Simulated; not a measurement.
## Nudged elastic band, with input and output: BH5S

BH5S, computed with RKS r2SCAN/cc-pVDZ.

One setting was made poor on purpose. It belongs to a series of runs on one base structure; here: band between the two ends. Figures and captions count atoms from 1; the log counts them from 0 in places.

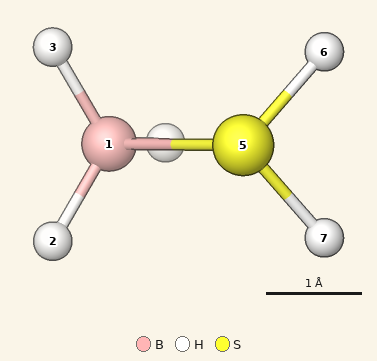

Fig. 1: The starting structure (ball-and-stick view, seen at a tilt; atoms are numbered from 1 in the order of the input). Bond lengths as drawn: B–H 1.21 to 1.22 Å, B–S 2.01 Å and H–S 1.36 Å.

Results in brief:

| quantity | value |
| --- | --- |
| outcome | converged |
| highest image above the start | 0.592 eV |
| highest image above the end | 0.796 eV |
| hardware | 1 thread of Arm Neoverse N1, 54 GiB of memory available, shared host |
| wall time | 2.3 min |
| peak memory | 0.11 GiB |

Remarks:

A deliberately poor setting: loose force. Whether the highest image is a saddle point, and of what order, was not checked.

The input:
```yaml
crystal:
  periodic: [false, false, false]
  atoms:
    - { symbol: B, position_ang: [0.032111, -0.012548, 0.072068] }
    - { symbol: H, position_ang: [0.350065, 0.680088, 1.020871] }
    - { symbol: H, position_ang: [0.856036, -0.039549, -0.823158] }
    - { symbol: H, position_ang: [-1.132435, 0.028287, -0.263284] }
    - { symbol: S, position_ang: [0.325095, -1.840051, 0.866246] }
    - { symbol: H, position_ang: [-0.241644, -2.672189, -0.048569] }
    - { symbol: H, position_ang: [-0.725227, -1.981239, 1.719128] }
basis:
  gaussian: { orbitals: cc-pVDZ }
hamiltonian:
  xc: r2scan
neb:
  order_check: false
  images: 5
  f_tol: 0.5
  max_iterations: 60
  final_atoms:
    - { symbol: B, position_ang: [0.10424629, -0.6753977, -0.57434502] }
    - { symbol: H, position_ang: [-0.3574091, 0.56148135, 2.59260628] }
    - { symbol: H, position_ang: [1.01384117, 0.11056794, -0.60286655] }
    - { symbol: H, position_ang: [-1.04470359, -0.35338258, -0.70951453] }
    - { symbol: S, position_ang: [0.56865474, -2.37638207, -0.31583196] }
    - { symbol: H, position_ang: [-0.66763554, -2.93958654, -0.34557684] }
    - { symbol: H, position_ang: [-0.15299297, -0.1645014, 2.4988306] }
  initial_path:
    images:
      - { positions_ang: [[0.032111, -0.012548, 0.072068], [0.350065, 0.680088, 1.020871], [0.856036, -0.039549, -0.823158], [-1.132435, 0.028287, -0.263284], [0.325095, -1.840051, 0.866246], [-0.241644, -2.672189, -0.048569], [-0.725227, -1.981239, 1.719128]] }
      - { positions_ang: [[-0.00094757, -0.00805035, 0.04613581], [0.2167327, 0.45714545, 1.1919612], [0.88863244, -0.00153479, -0.752982], [-1.12202125, -0.00800025, -0.37176492], [0.27947017, -1.9126716, 0.80945779], [-0.3329465, -2.75769679, -0.08058833], [-0.46491899, -1.60639267, 1.70108245]] }
      - { positions_ang: [[-0.03400615, -0.0035527, 0.02020363], [0.0834004, 0.2342029, 1.36305139], [0.92122888, 0.03647943, -0.682806], [-1.11160751, -0.0442875, -0.48024585], [0.23384534, -1.9852922, 0.75266959], [-0.42424899, -2.84320458, -0.11260766], [-0.20461098, -1.23154634, 1.6830369]] }
      - { positions_ang: [[-0.06706472, 0.00094495, -0.00572856], [-0.04993189, 0.01126035, 1.53414159], [0.95382532, 0.07449364, -0.61263], [-1.10119376, -0.08057475, -0.58872677], [0.18822051, -2.05791281, 0.69588138], [-0.51555149, -2.92871237, -0.14462699], [0.05569703, -0.85670002, 1.66499135]] }
      - { positions_ang: [[-0.00996105, -0.2245026, -0.19526738], [-0.1524243, 0.19466735, 1.88696315], [0.97383061, 0.08651841, -0.60937552], [-1.0823637, -0.17151069, -0.62898936], [0.31503192, -2.16406923, 0.3586436], [-0.56624617, -2.93233709, -0.21161027], [-0.0138663, -0.62596714, 1.94293777]] }
      - { positions_ang: [[0.04714262, -0.44995015, -0.3848062], [-0.2549167, 0.37807435, 2.23978471], [0.99383589, 0.09854317, -0.60612103], [-1.06353365, -0.26244664, -0.66925194], [0.44184333, -2.27022565, 0.02140582], [-0.61694085, -2.93596182, -0.27859356], [-0.08342963, -0.39523427, 2.22088419]] }
      - { positions_ang: [[0.10424629, -0.6753977, -0.57434502], [-0.3574091, 0.56148135, 2.59260628], [1.01384117, 0.11056794, -0.60286655], [-1.04470359, -0.35338258, -0.70951453], [0.56865474, -2.37638207, -0.31583196], [-0.66763554, -2.93958654, -0.34557684], [-0.15299297, -0.1645014, 2.4988306]] }
```

Launched with:
```bash
dft run input.yaml --threads 1 --pin off --max-ram 2048MiB --backend cpu --events-out ev --progress --plain --runs-dir out
```

Output:
```
Engine: dft, aarch64-unknown-linux-gnu
Functional definition: r2SCAN
  parameter k0 = 0.174
  parameter k1 = 0.065
  parameter a1 = 4.9479
  exchange = r2scan_x(k0 = k0, k1 = k1, a1 = a1)
  correlation = r2scan_c
695 factors; their error is unknown
mean field evaluation 1: about -11587.7235 eV, gradient 3.0e1 eV
mean field evaluation 2: about -11586.2517 eV, gradient 3.5e1 eV
mean field evaluation 4: about -11591.1037 eV, gradient 1.1e0 eV
mean field evaluation 8: about -11591.0770 eV, gradient 1.0e-1 eV
mean field -11591.07706834 eV, -425.9642255474 hartree, gradient 3.1e-5 eV, S^2 0.000000; 0 other end points of the search recorded, 0 dependent functions left out
the calculation of the forces begins
reference -11591.07707677 eV, -425.9642258571 hartree; 13, 13 occupied and 44, 44 virtual orbitals, 695 factors
695 factors; their error is unknown
mean field evaluation 16: about -11589.5702 eV, gradient 2.1e1 eV
mean field -11591.28106114 eV, -425.9717221446 hartree, gradient 1.4e-5 eV, S^2 0.000000; 0 other end points of the search recorded, 0 dependent functions left out
[... from here on the field's lines of each further geometry are left out, up to the last ...]
NEB iter   1: max|band force component| = 5.007e0 eV/Å  barrier→ = 2.8452 eV  barrier← = 3.0492 eV  Δτ_max = 0.1960 Å  (175 SCF iters)
NEB iter   2: max|band force component| = 3.001e0 eV/Å  barrier→ = 1.6224 eV  barrier← = 1.8264 eV  Δτ_max = 0.2000 Å  (153 SCF iters)
NEB iter   3: max|band force component| = 1.215e0 eV/Å  barrier→ = 0.6555 eV  barrier← = 0.8595 eV  Δτ_max = 0.2000 Å  (148 SCF iters)
NEB iter   4: max|band force component| = 3.810e0 eV/Å  barrier→ = 0.8777 eV  barrier← = 1.0817 eV  Δτ_max = 0.1008 Å  (143 SCF iters)
NEB iter   5: max|band force component| = 5.267e-1 eV/Å  barrier→ = 0.5020 eV  barrier← = 0.7060 eV  Δτ_max = 0.1197 Å  (137 SCF iters)
NEB iter   6: max|band force component| = 5.242e-1 eV/Å  barrier→ = 0.5544 eV  barrier← = 0.7584 eV  CI = image 3  Δτ_max = 0.0943 Å  (132 SCF iters)
the calculation of the forces begins
reference -11591.24978299 eV, -425.9705726937 hartree; 13, 13 occupied and 44, 44 virtual orbitals, 695 factors
695 factors; their error is unknown
mean field -11590.48524586 eV, -425.9424764721 hartree, gradient 1.5e-5 eV, S^2 0.000000; 1 other end points of the search recorded, 0 dependent functions left out
the calculation of the forces begins
reference -11590.48525379 eV, -425.9424767637 hartree; 13, 13 occupied and 44, 44 virtual orbitals, 695 factors
NEB iter   7: max|band force component| = 4.199e-1 eV/Å  barrier→ = 0.5918 eV  barrier← = 0.7958 eV  CI = image 3  Δτ_max = 0.0000 Å  (265 SCF iters)
```

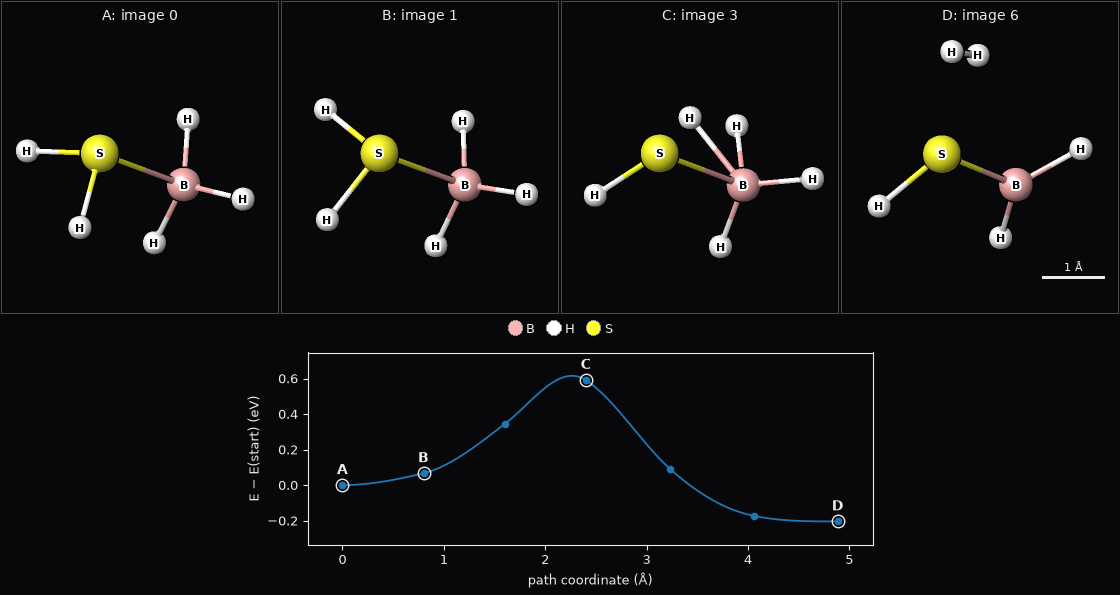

Fig. 2: Images of the last band (counted from 0; ball-and-stick, seen at a tilt) above the energy along the path; the line is a cubic interpolation that uses the forces. The highest image is number 3, 0.592 eV above the start and 0.796 eV above the end (the climbing image); the end lies 0.204 eV below the start. The path is 4.89 Å long. The band converged in 7 iterations.

```
Total energy: -11590.48525379 eV, -425.9424767637 hartree
Atom 0 at     0.014633    -0.268710     0.091941 Å, force    -0.216713    -0.088586    -0.494226 eV/Å
Atom 1 at    -0.180320     0.138629     1.279345 Å, force    -0.128649     0.059610     0.490654 eV/Å
Atom 2 at     0.985518     0.336810    -0.275467 Å, force     0.135576    -0.139389     0.082599 eV/Å
Atom 3 at    -1.041558    -0.180569    -0.480194 Å, force     0.042884    -0.009713     0.033008 eV/Å
Atom 4 at     0.476885    -2.229813     0.372443 Å, force     0.239602    -0.003473    -0.057851 eV/Å
Atom 5 at    -0.784310    -2.695216     0.249269 Å, force    -0.152049    -0.027779     0.014903 eV/Å
Atom 6 at    -0.006847    -0.938332     1.305964 Å, force     0.079348     0.209330    -0.069088 eV/Å
Dipole moment:    -0.202525    -0.119073     0.229159 e Å
this run last wrote the band of iteration 7 to [file]
```

The last band as extended XYZ (Å, eV, eV/Å):
```
7
Properties=species:S:1:pos:R:3:forces:R:3 image=0 energy=-11591.07707
B     0.0321   -0.0125    0.0721    0.0092  -0.0060   0.0059
H     0.3501    0.6801    1.0209    0.0013   0.0030   0.0004
H     0.8560   -0.0395   -0.8232    0.0018   0.0013  -0.0016
H    -1.1324    0.0283   -0.2633   -0.0104   0.0003  -0.0031
S     0.3251   -1.8401    0.8662    0.0016   0.0055  -0.0021
H    -0.2416   -2.6722   -0.0486   -0.0021  -0.0014   0.0020
H    -0.7252   -1.9812    1.7191   -0.0013  -0.0025  -0.0017
7
Properties=species:S:1:pos:R:3:forces:R:3 image=1 energy=-11591.01008
B     0.0308   -0.0124    0.0278    0.0050  -0.0430   0.0143
H     0.0615    0.5653    1.0970    0.0368   0.0486  -0.0201
H     0.9961    0.1656   -0.6848   -0.0131  -0.0166  -0.0405
H    -1.0521   -0.0652   -0.5162   -0.0099   0.0179   0.0168
S     0.3653   -1.9339    0.6861   -0.0309   0.0694   0.0295
H    -0.6106   -2.6638    0.0822    0.0531   0.0055  -0.0355
H    -0.3270   -1.8929    1.8512   -0.0410  -0.0818   0.0354
7
Properties=species:S:1:pos:R:3:forces:R:3 image=2 energy=-11590.73344
B    -0.0184   -0.0157    0.0386    0.0285  -0.0333  -0.0194
H    -0.1721    0.3516    1.1856   -0.0600   0.1530  -0.0087
H     1.0227    0.3126   -0.4757    0.0078   0.0166  -0.1204
H    -1.0205   -0.1445   -0.6230    0.0122   0.0600  -0.1051
S     0.4358   -2.1483    0.5087   -0.1303   0.2019   0.0712
H    -0.7934   -2.6806    0.2791    0.0451   0.0274  -0.0046
H     0.0099   -1.5122    1.6300    0.0967  -0.4257   0.1871
7
Properties=species:S:1:pos:R:3:forces:R:3 image=3 energy=-11590.48525
B     0.0146   -0.2687    0.0919   -0.2167  -0.0886  -0.4942
H    -0.1803    0.1386    1.2793   -0.1286   0.0596   0.4907
H     0.9855    0.3368   -0.2755    0.1356  -0.1394   0.0826
H    -1.0416   -0.1806   -0.4802    0.0429  -0.0097   0.0330
S     0.4769   -2.2298    0.3724    0.2396  -0.0035  -0.0579
H    -0.7843   -2.6952    0.2493   -0.1520  -0.0278   0.0149
H    -0.0068   -0.9383    1.3060    0.0793   0.2093  -0.0691
7
Properties=species:S:1:pos:R:3:forces:R:3 image=4 energy=-11590.98405
B     0.0753   -0.5198   -0.1666   -0.0236  -0.0105  -0.1045
H    -0.2214    0.2002    1.6295   -0.0536   0.1715   0.2413
H     0.9829    0.2668   -0.2600    0.0212  -0.1141  -0.0373
H    -1.0552   -0.1978   -0.4196    0.0106  -0.0292  -0.0158
S     0.5203   -2.2714    0.0158    0.0627  -0.1972  -0.2390
H    -0.7457   -2.7563    0.0878    0.0319  -0.0636  -0.0752
H    -0.0922   -0.5589    1.6564   -0.0491   0.2431   0.2306
7
Properties=species:S:1:pos:R:3:forces:R:3 image=5 energy=-11591.24977
B     0.0849   -0.6034   -0.3767    0.0012  -0.0075  -0.0318
H    -0.2839    0.3900    2.0872   -0.0094   0.0256   0.0583
H     0.9975    0.1784   -0.4154    0.0052  -0.0145  -0.0302
H    -1.0633   -0.2695   -0.4874    0.0014  -0.0104  -0.0124
S     0.5430   -2.3202   -0.1899    0.0133  -0.0139  -0.0198
H    -0.7020   -2.8623   -0.1668   -0.0073  -0.0150  -0.0294
H    -0.1121   -0.3501    2.0921   -0.0044   0.0357   0.0652
7
Properties=species:S:1:pos:R:3:forces:R:3 image=6 energy=-11591.28106
B     0.1042   -0.6754   -0.5743    0.0060   0.0051   0.0159
H    -0.3574    0.5615    2.5926    0.0041  -0.0217  -0.0020
H     1.0138    0.1106   -0.6029   -0.0017  -0.0040  -0.0039
H    -1.0447   -0.3534   -0.7095   -0.0051  -0.0012  -0.0090
S     0.5687   -2.3764   -0.3158   -0.0006  -0.0022  -0.0059
H    -0.6676   -2.9396   -0.3456    0.0010   0.0030   0.0027
H    -0.1530   -0.1645    2.4988   -0.0038   0.0211   0.0022
```
